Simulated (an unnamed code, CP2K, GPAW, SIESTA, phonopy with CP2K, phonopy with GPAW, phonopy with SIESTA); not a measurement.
## WS2 (P-6m2): zone-centre modes from displaced atoms

Wanted: relaxed cell and Γ modes of WS2 (P-6m2), from more than one program.

Main program and level: unnamed code; DFT LDA, scalar-relativistic, plane waves, PAW (first level).

### Step 1. The starting structure

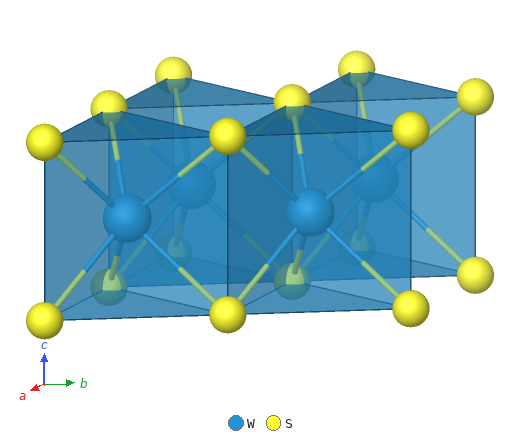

The starting structure, seen slightly off an axis (tungsten blue, sulfur yellow). 2×2×1 cells are drawn. Some periodic images of atoms are drawn too.

The cell holds 3 atoms: 1 W and 2 S. Its edges and angles: a = 3.170 Å, b = 3.170 Å, c = 20.000 Å, α = 90.0°, β = 90.0°, γ = 120.0°. Vacuum lies along c.

### Step 2. A probe with smearing

A cheap run with smearing and empty bands tells whether the crystal has a gap, which sets the smearing width and the k meshes later on.

File input.yaml:

```yaml
crystal:
  lattice:
    - [3.17, 0.0, 0.0]
    - [-1.585, 2.7453, 0.0]
    - [0.0, 0.0, 20.0]
  atoms:
    - { symbol: W, position: [0.333333, 0.666667, 0.5] }
    - { symbol: S, position: [0.666667, 0.333333, 0.5775] }
    - { symbol: S, position: [0.666667, 0.333333, 0.4225] }
  periodic: [true, true, false]
kpoints:
  mp_grid: { grid: [6, 6, 1] }
hamiltonian:
  xc: lda
scf:
  occupations: { method: gaussian, width: 0.1 }
output:
  forces: true
  stress: true
  eigenvalues: true
```

Run with:

```bash
dft run input.yaml --threads 2 --pin off --max-ram 5120MiB --backend cpu --events-out ev --progress --plain --runs-dir out
```

Numbers of over 12 decimals in the logs are rounded to 6 here.

Output:

```text
Warning: crystal.periodic: the lattice vector that does not repeat stood 0.000° off the slab's normal, 20.000 Å along it as the deck builds it. The run solves the slab on a vector along the normal, 30.000 Å long, with every atom where it was (on the deck's vector they left 16.90 Å outside them, and the widest stretch free of ions among them is 1.55 Å). A fractional position that the run reports is one of the run's ce [...]
Warning: the atoms were moved onto the symmetric positions of the space group found under crystal.symmetry.tolerance 1.0e-5 (fractional; no operation is sought that the atoms, as they stand in a round, miss by more than twice it, and no atom is moved by as much as it), and the run uses the moved positions. Before a round's move an operation carried an atom to 4.23e-6 Å from where it should land, the largest such dist [...]
[...]
E_core_change = 0.589548  (= ΣΔE_core)
  E_smearing   = -0.000000  (= −TS)
  E_closure    = 0.000000  (closes the sum)
  Σ components = -11871.559590   (vs F -11871.559590, Δ=0.00e0)
--- Forces (eV/Å), atoms counted from 1 ---
  atom   1  W      0.00000000     0.00000000     0.00000000
  atom   2  S      0.00000000    -0.00000000    -0.11357756
  atom   3  S     -0.00000000    -0.00000000     0.11357756
  max |Σ_I F_I| component: 9.25e-18 eV/Å
--- 2D stress c σ (N/m, compression-positive) ---
       -2.826423       0.000000       0.000000
       -0.000000      -2.826423      -0.000000
        0.000000       0.000000       0.000000
  P = ½ c Tr σ = -2.8264 N/m
--- Band table (eV; the first three rows and the last of 7) ---
  k-point 0: bands = [... 9 lower, -8.0323, -7.6430, -7.6430, -5.9824, -3.0504, -3.0504, -2.8214, -2.8214]
  k-point 1: bands = [... 9 lower, -8.4803, -8.2500, -7.3047, -6.3135, -3.5509, -3.1724, -3.1631, -2.3184]
  k-point 2: bands = [... 9 lower, -9.1139, -7.8021, -7.6014, -7.1874, -3.3827, -3.3466, -2.3187, -1.3996]
  k-point 6: bands = [... 9 lower, -9.8291, -9.1961, -8.2591, -5.9981, -4.2031, -2.6074, -1.8432, -0.3472]
[key lines of the parts left out:]
SCF converged after 8 iterations
Free energy (F): -11871.559590 eV
Fermi energy:    -5.094351 eV
```

Elapsed: 1.8 s, on 2 threads of Intel Xeon 6975P-C (Granite Rapids), shared host; peak memory 0.43 GiB; 3.3 s of CPU time.

Numbers from this step:

```
gap on the k-mesh : 1.779 eV
area per atom     : 2.901 Å²
```

A gap of 1.8 eV opens on this mesh, so the crystal is taken as an insulator.

### Step 3. Relaxing the cell and atoms

Harmonic phonons need atoms free of forces, and the cell at zero pressure is wanted, so the reference level first brings cell and atoms to rest.

input.yaml, the sections that differ from step 2:

```yaml
kpoints:
  mp_grid: { grid: [9, 9, 1] }
scf:
  occupations: { method: gaussian, width: 0.02 }
relax:
  adjacent_minimum: "off"
  f_tol: 0.005
  max_steps: 80
  cell: { stress_2d_tol: 0.02 }
# crystal, hamiltonian, output: as in step 2
```

Output:

```text
[...]
Crystal: 3 atoms, lattice volume = 261.078 Å³
Basis set: ecut = 420 eV, 5057 PW (Γ)
Bands: 17, of which v1, the nominal top of the filled ones, is band 13 counted from 1 (12 counted from 0)
Symmetry: 12 space group operations
[...]
k-points: 12 of 81 (time reversal used)
[...]
SCF iter   1: F=—  HF=-11871.581432 eV  |F-HF|=—  |Δ(HF+E_count)|=         —  Δρ=5.10e-3  dr2=1.55e-1  ethr=1.77e-3  ⟨swp⟩=16.2  Hψ=2157  notcnv=0
[...]
SCF iter   8: F=-11871.562399 eV  HF=-11871.562399 eV  |F-HF|=3.06e-8  |Δ(HF+E_count)|=   7.46e-9  Δρ=3.61e-6  dr2=3.58e-8  ethr=3.85e-10  ⟨swp⟩=11.1  Hψ=1344  notcnv=0
SCF 1 converged in 8 iterations: F = -11871.562399 eV  dr2 = 3.58e-8
[...]
relax step   1: F+E_penalty+E_count = -11871.56239928 eV  Δ(F+E_penalty+E_count) = +0.000e0 eV  max|allowed force component| = 1.181e-1 eV/Å  Δτ_max = 0.0000 Å  P = -2.833 N/m  Ω = 261.078 Å³  fix = [c, alpha, beta]  reactions: c -0.000 N/m  (8 SCF iters, dr2 threshold 1.00e-7 eV, accepted)
[...]
relax step   2: F+E_penalty+E_count = -11871.57837788 eV  Δ(F+E_penalty+E_count) = -1.598e-2 eV  max|allowed force component| = 1.471e-1 eV/Å  Δτ_max = 0.0250 Å  P = +0.910 N/m  Ω = 250.584 Å³  energy of the carried Pulay correction = +3.423e-4 eV  fix = [c, alpha, beta]  reactions: c +0.000 N/m  (7 SCF iters, dr2 threshold 3.00e-7 eV, accepted)
[...]
relax step   4: F+E_penalty+E_count = -11871.58339193 eV  Δ(F+E_penalty+E_count) = -2.891e-5 eV  max|allowed force component| = 8.094e-4 eV/Å  Δτ_max = 0.0013 Å  P = -0.004 N/m  Ω = 253.781 Å³  energy of the carried Pulay correction = +2.365e-4 eV  fix = [c, alpha, beta]  reactions: c -0.000 N/m  (5 SCF iters, dr2 threshold 2.56e-8 eV, accepted)
[...]
relax step   5: F+E_penalty+E_count = -11871.58316660 eV  Δ(F+E_penalty+E_count) = +2.253e-4 eV  max|allowed force component| = 6.734e-4 eV/Å  Δτ_max = 0.0000 Å  P = -0.005 N/m  Ω = 253.781 Å³  fix = [c, alpha, beta]  reactions: c -0.000 N/m  stress off target by 5.27e-3 N/m on what of the cell is left free  SCF on the basis re-selected at this cell (its energy is not comparable with the rows above)  (7 SCF iters)
basis re-selected at this cell: Δ(F+E_penalty+E_count) = +2.253e-4 eV, ΔP = -0.001 N/m vs the last step (what re-selecting the basis moved, of the pressure what is left beyond the Pulay correction that the steps carried, after the strain that the cell walked since its last selection, with what the two solves' SCF thresholds leave and, on support functions, any second-order correction that the steps lacked; it is no m [...]
SCF converged after 7 iterations
Free energy (F): -11871.583167 eV
[...]
Internal energy: -11871.583167 eV  (E = F + TS)
E sigma→0 (E₀):  -11871.583167 eV
Fermi energy:    -4.951980 eV
[...]
--- Forces (eV/Å), atoms counted from 1 ---
  atom   1  W     -0.00000000    -0.00000000     0.00000000
  atom   2  S      0.00000000     0.00000000    -0.00067337
  atom   3  S      0.00000000     0.00000000     0.00067337
  max |Σ_I F_I| component: 1.85e-17 eV/Å
--- 2D stress c σ (N/m, compression-positive) ---
       -0.005274       0.000000      -0.000000
        0.000000      -0.005274      -0.000000
       -0.000000      -0.000000      -0.000000
  P = ½ c Tr σ = -0.0053 N/m
--- Band table (eV; the first three rows and the last of 12) ---
  k-point 0: bands = [... 9 lower, -8.1466, -7.5027, -7.5027, -6.1018, -2.8920, -2.8920, -2.6980, -2.6980]
  k-point 1: bands = [... 9 lower, -8.5987, -7.8284, -7.2633, -6.1902, -3.2218, -3.0497, -2.8904, -2.5076]
  k-point 2: bands = [... 9 lower, -8.4777, -8.0420, -7.4650, -6.6944, -3.6501, -3.2040, -2.8105, -1.7786]
  k-point 11: bands = [... 9 lower, -9.8077, -9.2483, -8.3240, -5.9453, -3.9586, -2.6499, -1.7063, -0.0578]
--- Relaxed structure (4 steps of the walk, 4 accepted, 1 SCFs on fresh bases) ---
  F+E_penalty+E_count = -11871.58316660 eV   max|allowed force component| = 6.734e-4 eV/Å   (the final SCF, on the basis selected at the relaxed cell)
  cell:  # Å, volume = 253.7811 Å³
    - [3.125386, 0.0, 0]
    - [-1.562693, 2.706664, 0]
    - [0, 0, 30.0]
  atoms:
    - { symbol: W, position: [0.333333, 0.666667, 0.333333] }
    - { symbol: S, position: [0.666667, 0.333333, 0.385353] }
    - { symbol: S, position: [0.666667, 0.333333, 0.281314] }
```

Wall time 15 s (2 threads); peak memory 0.51 GiB; 29 s of CPU time.

Relaxation path:

| step | energy less that of the first step (eV) | largest force component (eV/Å) | volume (Å³) |
| --- | --- | --- | --- |
| 1 | 0.0000 | 0.1181 | 261.08 |
| 2 | -0.0160 | 0.1471 | 250.58 |
| 3 | -0.0210 | 0.0202 | 253.90 |
| 4 | -0.0210 | 0.0008 | 253.78 |
| 5* | -0.0208 | 0.0007 | 253.78 |

Relaxation steps marked * repeat the geometry before them on a plane-wave basis chosen anew for their cell, so energy and pressure can jump there.

The run keeps the 12 symmetry operations that it works with, so distortions that break them were not tested.

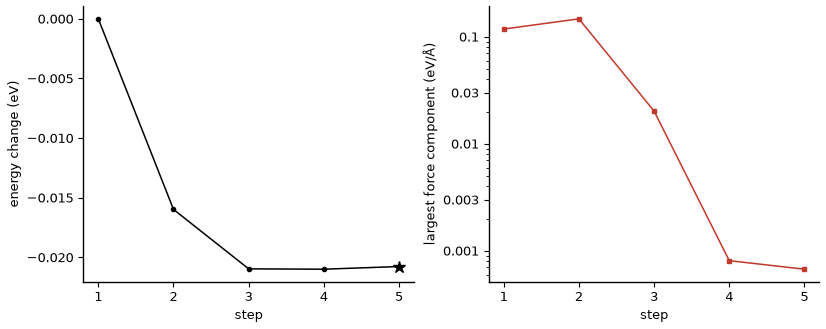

Energy and largest force along the relaxation. Stars mark steps on a basis chosen anew.

| cell as run | before | after | change |
| --- | --- | --- | --- |
| a (Å) | 3.170 | 3.125 | -1.4 % |
| b (Å) | 3.170 | 3.125 | -1.4 % |

The atoms that moved most (Å, along periodic axes as changes of fractional coordinates times the final cell, across vacuum about the mean position):

| atom | dx | dy | dz | length |
| --- | --- | --- | --- | --- |
| S2 | 0.000 | 0.000 | 0.011 | 0.011 |
| S3 | 0.000 | 0.000 | -0.011 | 0.011 |

Final coordinates:

```
W S
1.0
     3.12539    0.00000    0.00000
    -1.56269    2.70666    0.00000
     0.00000    0.00000   30.00000
W S
1 2
Direct
  0.33333 0.66667 0.33333
  0.66667 0.33333 0.38535
  0.66667 0.33333 0.28131
```

Worked out from the results:

```
gap on the k-mesh : 1.987 eV
area per atom     : 2.82 Å²
```

### Step 4. Tight relaxation

Linear response wants forces and stress near zero, so the relaxation is tightened. Mesh or smearing change with it, which can move the cell a little.

File input.yaml:

```yaml
crystal:
  lattice:
    - [3.1253864779, 0.0, 0.0]
    - [-1.562693239, 2.7066640865, 0.0]
    - [0.0, 0.0, 30.0]
  atoms:
    - { symbol: W, position: [0.3333333333, 0.6666666667, 0.3333333333] }
    - { symbol: S, position: [0.6666666667, 0.3333333333, 0.3853527033] }
    - { symbol: S, position: [0.6666666667, 0.3333333333, 0.2813139634] }
  periodic: [true, true, false]
kpoints:
  mp_grid: { grid: [9, 9, 1] }
hamiltonian:
  xc: lda
scf:
  occupations: { method: fixed }
output:
  forces: true
  stress: true
  eigenvalues: true
relax:
  adjacent_minimum: "off"
  f_tol: 0.001
  max_steps: 60
  cell: { stress_2d_tol: 0.002 }
```

Output:

```text
[...]
Crystal: 3 atoms, lattice volume = 253.781 Å³
Basis set: ecut = 420 eV, 4925 PW (Γ)
Bands: 17, of which v1, the nominal top of the filled ones, is band 13 counted from 1 (12 counted from 0)
Symmetry: 12 space group operations
[...]
k-points: 12 of 81 (time reversal used)
[...]
SCF iter   1: F=—  HF=-11871.604138 eV  |F-HF|=—  |Δ(HF+E_count)|=         —  Δρ=5.31e-3  dr2=1.66e-1  ethr=1.77e-3  ⟨swp⟩=7.6  Hψ=1419  notcnv=0  defer=19
[...]
SCF iter   8: F=-11871.583167 eV  HF=-11871.583167 eV  |F-HF|=6.90e-8  |Δ(HF+E_count)|=   8.92e-8  Δρ=5.76e-6  dr2=8.01e-8  ethr=3.85e-10  ⟨swp⟩=16.9  Hψ=1865  notcnv=0
SCF 1 converged in 8 iterations: F = -11871.583167 eV  dr2 = 8.01e-8
[...]
relax step   1: F+E_penalty+E_count = -11871.58316656 eV  Δ(F+E_penalty+E_count) = +0.000e0 eV  max|allowed force component| = 6.212e-4 eV/Å  Δτ_max = 0.0000 Å  P = -0.005 N/m  Ω = 253.781 Å³  fix = [c, alpha, beta]  reactions: c -0.000 N/m  (8 SCF iters, dr2 threshold 1.00e-7 eV, accepted)
[...]
relax step   2: F+E_penalty+E_count = -11871.58316707 eV  Δ(F+E_penalty+E_count) = -5.077e-7 eV  max|allowed force component| = 1.961e-7 eV/Å  Δτ_max = 0.0000 Å  P = +0.001 N/m  Ω = 253.769 Å³  energy of the carried Pulay correction = +4.097e-7 eV  fix = [c, alpha, beta]  reactions: c +0.000 N/m  (6 SCF iters, dr2 threshold 3.52e-11 eV, accepted)
[...]
relax step   3: F+E_penalty+E_count = -11871.58316417 eV  Δ(F+E_penalty+E_count) = +2.900e-6 eV  max|allowed force component| = 3.023e-6 eV/Å  Δτ_max = 0.0000 Å  P = +0.001 N/m  Ω = 253.769 Å³  fix = [c, alpha, beta]  reactions: c +0.000 N/m  stress off target by 7.46e-4 N/m on what of the cell is left free  SCF on the basis re-selected at this cell (its energy is not comparable with the rows above)  (8 SCF iters)
[...]
SCF converged after 8 iterations
Free energy (F): -11871.583164 eV
[...]
Internal energy: -11871.583164 eV  (E = F + TS)
E sigma→0 (E₀):  -11871.583164 eV
Fermi energy:    -5.945275 eV
[...]
--- 2D stress c σ (N/m, compression-positive) ---
        0.000746       0.000000       0.000000
        0.000000       0.000746       0.000000
        0.000000       0.000000       0.000000
  P = ½ c Tr σ = 0.0007 N/m
--- Band table (eV; the first three rows and the last of 12) ---
  k-point 0: bands = [... 9 lower, -8.1468, -7.5026, -7.5026, -6.1020, -2.8917, -2.8917, -2.6977, -2.6977]
  k-point 1: bands = [... 9 lower, -8.5986, -7.8283, -7.2633, -6.1903, -3.2216, -3.0494, -2.8901, -2.5073]
  k-point 2: bands = [... 9 lower, -8.4776, -8.0419, -7.4650, -6.6945, -3.6501, -3.2038, -2.8102, -1.7783]
  k-point 11: bands = [... 9 lower, -9.8077, -9.2484, -8.3240, -5.9453, -3.9583, -2.6499, -1.7060, -0.0572]
--- Relaxed structure (2 steps of the walk, 2 accepted, 1 SCFs on fresh bases) ---
[...]
cell:  # Å, volume = 253.7691 Å³
    - [3.125312, 2.886689179344548e-11, 0.0]
    - [-1.562656, 2.706600, 0.0]
    - [0.0, 0.0, 30.0]
  atoms:
    - { symbol: W, position: [0.333333, 0.666667, 0.333333] }
    - { symbol: S, position: [0.666667, 0.333333, 0.385353] }
    - { symbol: S, position: [0.666667, 0.333333, 0.281314] }
```

Elapsed: 9.5 s, on 2 threads; peak memory 0.49 GiB; 18 s of CPU time.

Little changed from the start: no atom moved by 0.005 Å and no cell edge by 0.1 %.

(Part 1 of 4 ends here.)

[Host names and launcher messages were left out of these logs when they were recorded.]

[Logs are printed without paths, hosts, clocks, repeated set-up lines and the standing remarks that a program may print on its own settings, such as how far it seeks lower states.]

[Hosts, paths, dates, database ids (printed as entryN), source tags and the programs' standing remarks are cut or masked in the printed files.]
